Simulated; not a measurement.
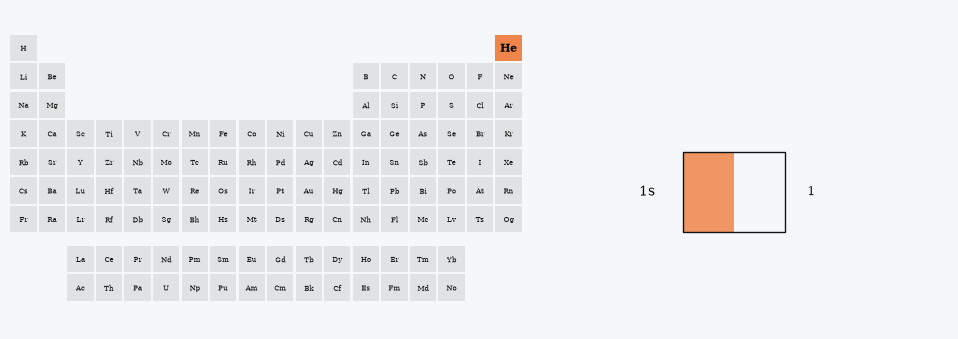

**Figure 1.** Left, the place of helium in the periodic table; right, the outer shells as the input fills them: a box for each of the 2l + 1 orbitals, shaded by the share of the shell that is filled, with the electron count at the right.

Atomic calculation, with input and output: He⁺

- system: He⁺ (Z = 2, 1 electron) in the configuration 1s1 (high spin).
- method: non-relativistic Kohn-Sham, PBE, spin-polarised, spherical densities, point nucleus (the in-house radial solver)

The input:
```
Z 2
configuration 1s1
relativity non-relativistic
functional pbe,pbe
spin polarised
nucleus point
```

Energies in input and log are in hartree, lengths in bohr.

Hardware: 1 CPU thread, shared host.

Log:
```
1s      1   1.0000          -1.54488860
Etot -1.9937720151766118
Ekin 1.9878627647339846
Encl -3.9871674559484838
Eh 0.6189878936969335
Exc -0.6134552176590461
err 2.907599849759897e-11
it 13
```

Orbitals:

| orbital | occupation | energy (eV) | ⟨r⟩ (bohr) | outer maximum (bohr) |
| --- | --- | --- | --- | --- |
| 1s up | 1 | −42.039 | 0.7606 | 0.496 |

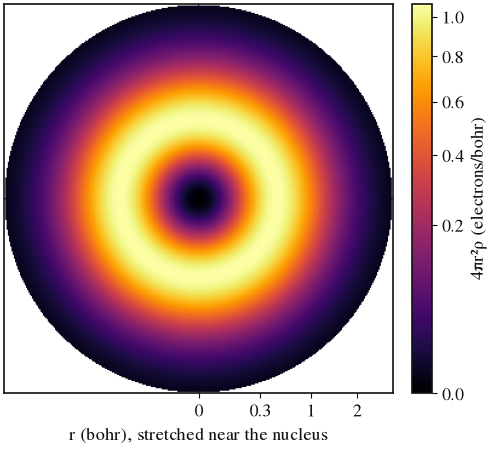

**Figure 2.** The radial density 4πr²ρ as a disc about the nucleus, with the radius drawn as r to the power 0.5. There is one bright ring, at r = 0.495 bohr.

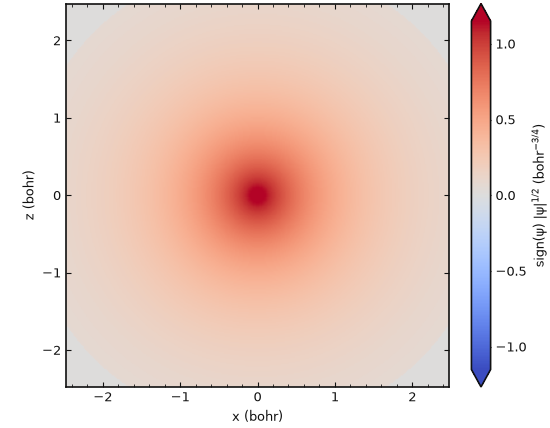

**Figure 3.** The 1s orbital of up spin. In the xz plane through the nucleus, the colour gives the signed square root of ψ. The radial function comes from the spherical calculation and is multiplied by a real spherical harmonic; the overall sign is chosen so that the largest lobe of P(r) is positive. It has no angular node and no radial node. The maximum of P² lies at 0.496 bohr, ⟨r⟩ = 0.761 bohr, 90 % of the charge lies within 1.36 bohr, and the eigenvalue is −42.0 eV, with 1 electron in the shell for this spin.

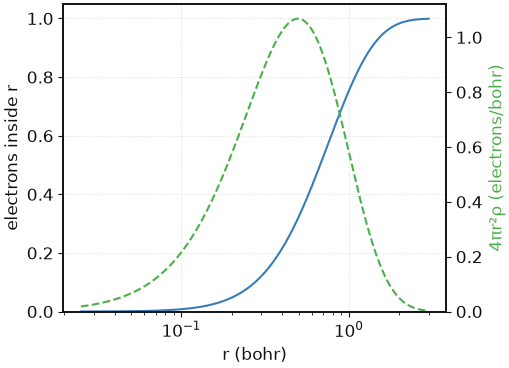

**Figure 4.** The number of electrons inside radius r (solid) and the radial density 4πr²ρ (dashed). The count levels off at 1 electrons. Half of them lie within 0.673 bohr, 90 % within 1.36 bohr and 99 % within 2.18 bohr. The radial density has a single maximum, so no shell boundary shows.

Key numbers:

- outcome: converged
- total energy: −1.993772 hartree
- kinetic energy: 1.987863 hartree
- electron–nucleus energy: −3.987167 hartree
- Hartree energy: 0.618988 hartree
- exchange–correlation energy: −0.613455 hartree
- radius at density 0.001 e/bohr³: 1.99 bohr
- SCF iterations: 13

Cost: the run behind this took 0.06 s (wall time) on one thread (processor not recorded).
